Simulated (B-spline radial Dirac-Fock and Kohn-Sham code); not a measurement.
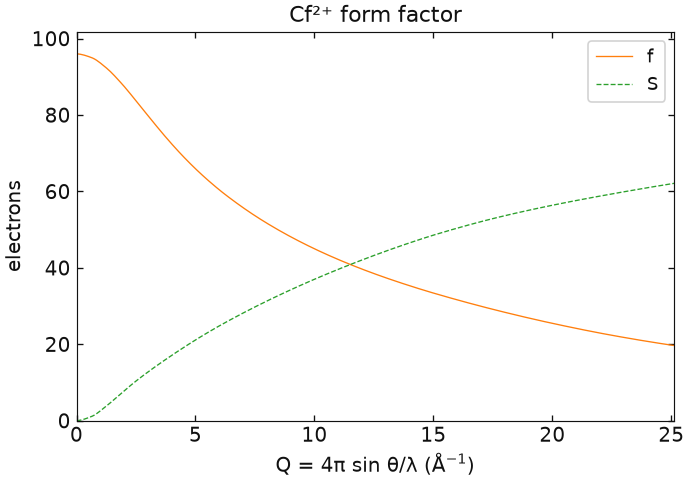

The X-ray form factor f and the incoherent scattering function S against Q. Species: Cf²⁺ ([Rn] 5f10). The calculation used the spherical Dirac–Fock density (average of configuration), S by Waller and Hartree (a B-spline radial atomic code).

### How many electrons does the species have?

96, the value of f at zero angle.

### What is f at Q = 12.6 Å⁻¹?

38.4 electrons.

### Where has f fallen to half its forward value?

Near Q = 9.06 Å⁻¹.

### Where do f and S cross?

Between Q = 11.3 Å⁻¹ and Q = 12.6 Å⁻¹.
